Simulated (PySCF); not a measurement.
**Single-point calculation of C3H3**

- system: C3H3, multiplicity 2, SMILES [CH]1C=C1
- method: SCS-MP2/def2-SVPD, UHF (PySCF 2.14.0)

The geometry comes from this level: PBE0-D4/def2-TZVP.

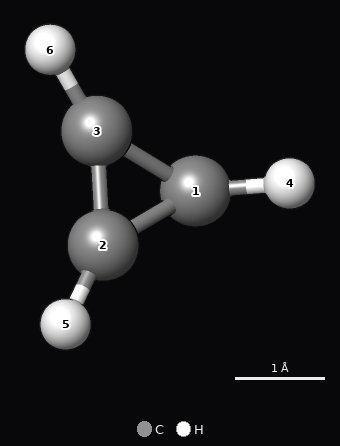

Fig. 1: The input geometry (ball-and-stick view, seen at a tilt; atoms are numbered from 1 in the order of the input).

Input file (calc.py):
```python
from pyscf import gto, scf, mp

mol = gto.M(
    atom='''
C     -1.270860    -0.966519    -0.735519
C      1.076294     0.447279    -0.848978
C      0.292019    -0.227939     1.393597
H     -3.182696    -0.378947    -1.227264
H      2.485784     1.375116    -1.987727
H      0.599440    -0.249009     3.405872
''',
    max_memory=1860,
    verbose=4,
    basis='def2-svpd',
    unit='bohr',
    spin=1,
)

mf = scf.UHF(mol)
mf.conv_tol = 1e-10
mf.kernel()
if not mf.converged:
    mf = mf.newton().run(mf.mo_coeff, mf.mo_occ)

pt = mp.MP2(mf, frozen=3).run()
e_final = mf.e_tot + 1.2 * pt.e_corr_os + pt.e_corr_ss / 3
print('E(%s) = %.9f' % ('SCS-MP2', e_final))
```

Hardware: 1 thread of Arm Neoverse V2, 24 GiB of memory available, shared host.

Launched with:
```bash
OMP_NUM_THREADS=1 python calc.py
```

Output:
```
PySCF version 2.14.0

[INPUT] num. atoms = 6
[INPUT] num. electrons = 21
[INPUT] charge = 0
[INPUT] spin (= nelec alpha-beta = 2S) = 1
[INPUT] symmetry False subgroup None
[INPUT] Mole.unit = bohr
[INPUT] Symbol           X                Y                Z      unit          X                Y                Z       unit  Magmom
[INPUT]  1 C     -0.672510150270  -0.511459828721  -0.389219892999 AA   -1.270860000000  -0.966519000000  -0.735519000000 Bohr   0.0
[INPUT]  2 C      0.569550257050   0.236689853723  -0.449259810172 AA    1.076294000000   0.447279000000  -0.848978000000 Bohr   0.0
[INPUT]  3 C      0.154529799956  -0.120620124280   0.737459773606 AA    0.292019000000  -0.227939000000   1.393597000000 Bohr   0.0
[INPUT]  4 H     -1.684210192486  -0.200530116547  -0.649440140583 AA   -3.182696000000  -0.378947000000  -1.227264000000 Bohr   0.0
[INPUT]  5 H      1.315420244070   0.727680049571  -1.051859829930 AA    2.485784000000   1.375116000000  -1.987727000000 Bohr   0.0
[INPUT]  6 H      0.317209987314  -0.131769888114   1.802309845711 AA    0.599440000000  -0.249009000000   3.405872000000 Bohr   0.0

nuclear repulsion = 58.2705455341299
number of shells = 36
number of NR pGTOs = 120
number of NR cGTOs = 84
basis = def2-svpd
ecp = {}

******** <class 'pyscf.scf.uhf.UHF'> ********
method = UHF
initial guess = minao
damping factor = 0
level_shift factor = 0
DIIS = <class 'pyscf.scf.diis.CDIIS'>
diis_start_cycle = 1
diis_space = 8
diis_damp = 0
SCF conv_tol = 1e-10
SCF conv_tol_grad = None
SCF max_cycles = 50
direct_scf = True
direct_scf_tol = 1e-13
number electrons alpha = 11  beta = 10
Set gradient conv threshold to 1e-05
init E= -115.827206960775
  alpha nocc = 11  HOMO = -0.0526448950386751  LUMO = 0.047329898836356
  beta  nocc = 10  HOMO = -0.306749151346862  LUMO = -0.0526448950386751

WARN: HOMO -0.0526448950386751 >= LUMO -0.0526448950386751

cycle= 1 E= -115.060281906128  delta_E= 0.767  |g|= 0.234  |ddm|= 2.19
  alpha nocc = 11  HOMO = -0.275301545288164  LUMO = 0.10961163818282
  beta  nocc = 10  HOMO = -0.461925943768647  LUMO = 0.0963453726334906
  HOMO = -0.275301545288  LUMO = 0.0963453726335  gap/eV = 10.11303
cycle= 2 E= -115.104749771814  delta_E= -0.0445  |g|= 0.0923  |ddm|= 0.433
  alpha nocc = 11  HOMO = -0.273696940240454  LUMO = 0.120055337931926
  beta  nocc = 10  HOMO = -0.42166580800672  LUMO = 0.105694075018901
  HOMO = -0.27369694024  LUMO = 0.105694075019  gap/eV = 10.32376
cycle= 3 E= -115.111121484047  delta_E= -0.00637  |g|= 0.0369  |ddm|= 0.238
  alpha nocc = 11  HOMO = -0.280764029421819  LUMO = 0.120538883196971
  beta  nocc = 10  HOMO = -0.427700687836164  LUMO = 0.105432024266712
  HOMO = -0.280764029422  LUMO = 0.105432024267  gap/eV = 10.50893
cycle= 4 E= -115.112994900316  delta_E= -0.00187  |g|= 0.0151  |ddm|= 0.0987
  alpha nocc = 11  HOMO = -0.285302692810333  LUMO = 0.120690805548681
  beta  nocc = 10  HOMO = -0.428579734073041  LUMO = 0.105769616231522
  HOMO = -0.28530269281  LUMO = 0.105769616232  gap/eV = 10.64162
cycle= 5 E= -115.113531909568  delta_E= -0.000537  |g|= 0.00769  |ddm|= 0.0611
  alpha nocc = 11  HOMO = -0.285120219072366  LUMO = 0.120896549233723
  beta  nocc = 10  HOMO = -0.427207039279222  LUMO = 0.106108701076562
  HOMO = -0.285120219072  LUMO = 0.106108701077  gap/eV = 10.64588
cycle= 6 E= -115.113696780312  delta_E= -0.000165  |g|= 0.00328  |ddm|= 0.0416
  alpha nocc = 11  HOMO = -0.285828762951152  LUMO = 0.12099732442398
  beta  nocc = 10  HOMO = -0.427755041269948  LUMO = 0.106250213764027
  HOMO = -0.285828762951  LUMO = 0.106250213764  gap/eV = 10.66901
cycle= 7 E= -115.113721380836  delta_E= -2.46e-05  |g|= 0.00133  |ddm|= 0.0184
  alpha nocc = 11  HOMO = -0.285605880443176  LUMO = 0.120974688678401
  beta  nocc = 10  HOMO = -0.427796077727476  LUMO = 0.106230563508335
  HOMO = -0.285605880443  LUMO = 0.106230563508  gap/eV = 10.66241
cycle= 8 E= -115.113725217863  delta_E= -3.84e-06  |g|= 0.000514  |ddm|= 0.00631
  alpha nocc = 11  HOMO = -0.285622256582022  LUMO = 0.120967080933648
  beta  nocc = 10  HOMO = -0.427868916987487  LUMO = 0.106224874783656
  HOMO = -0.285622256582  LUMO = 0.106224874784  gap/eV = 10.66270
cycle= 9 E= -115.113725867843  delta_E= -6.5e-07  |g|= 0.000185  |ddm|= 0.00269
  alpha nocc = 11  HOMO = -0.285615876825755  LUMO = 0.120965790119498
  beta  nocc = 10  HOMO = -0.427846868723962  LUMO = 0.106223824226568
  HOMO = -0.285615876826  LUMO = 0.106223824227  gap/eV = 10.66250
cycle= 10 E= -115.113725955703  delta_E= -8.79e-08  |g|= 5.55e-05  |ddm|= 0.00123
  alpha nocc = 11  HOMO = -0.285624905389033  LUMO = 0.120965594905043
  beta  nocc = 10  HOMO = -0.427839667091223  LUMO = 0.106222719310263
  HOMO = -0.285624905389  LUMO = 0.10622271931  gap/eV = 10.66272
cycle= 11 E= -115.1137259628  delta_E= -7.1e-09  |g|= 1.31e-05  |ddm|= 0.000423
  alpha nocc = 11  HOMO = -0.285626425547603  LUMO = 0.120966099345641
  beta  nocc = 10  HOMO = -0.427839400912371  LUMO = 0.10622307081903
  HOMO = -0.285626425548  LUMO = 0.106223070819  gap/eV = 10.66277
cycle= 12 E= -115.113725963144  delta_E= -3.44e-10  |g|= 4.77e-06  |ddm|= 8.08e-05
  alpha nocc = 11  HOMO = -0.285626357040336  LUMO = 0.120965997028861
  beta  nocc = 10  HOMO = -0.427839986717082  LUMO = 0.10622291622075
  HOMO = -0.28562635704  LUMO = 0.106222916221  gap/eV = 10.66276
cycle= 13 E= -115.113725963186  delta_E= -4.21e-11  |g|= 2.45e-06  |ddm|= 1.87e-05
  alpha nocc = 11  HOMO = -0.285626203859493  LUMO = 0.120966026218464
  beta  nocc = 10  HOMO = -0.427839725825796  LUMO = 0.106222980722039
  HOMO = -0.285626203859  LUMO = 0.106222980722  gap/eV = 10.66276
```

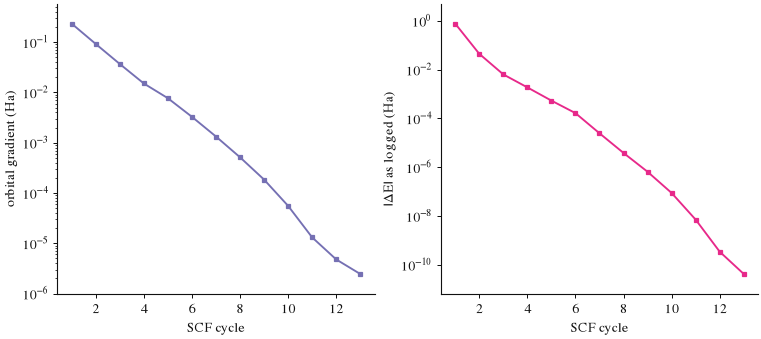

Fig. 2: Convergence of the self-consistent field: orbital gradient and size of the energy change against the SCF cycle. The residual falls at every step.

```
Extra cycle  E= -115.113725963198  delta_E= -1.13e-11  |g|= 1.94e-06  |ddm|= 6.89e-06
converged SCF energy = -115.113725963198  <S^2> = 0.76125246  2S+1 = 2.011221

******** <class 'pyscf.mp.ump2.UMP2'> ********
nocc = (np.int64(8), np.int64(7)), nmo = (81, 81)
frozen orbitals 3
E(UMP2) = -115.496377924677  E_corr = -0.382651961479507
E(SCS-UMP2) = -115.490248035304  E_corr = -0.376522072106356
E_corr(same-spin) = -0.0953772480796766
E_corr(oppo-spin) = -0.287274713399831
E(SCS-MP2) = -115.490248035
```

Key numbers:

- outcome: converged
- total energy: −115.490248 hartree
- SCF energy: −115.113726 hartree
- correlation energy: −0.376522 hartree
- basis functions: 84
- ⟨S²⟩: 0.761
- wall time: 2 s
- peak memory: 0.18 GiB

Remarks:

Further notes kept with the run: logged alpha LUMO and gap are faulty.
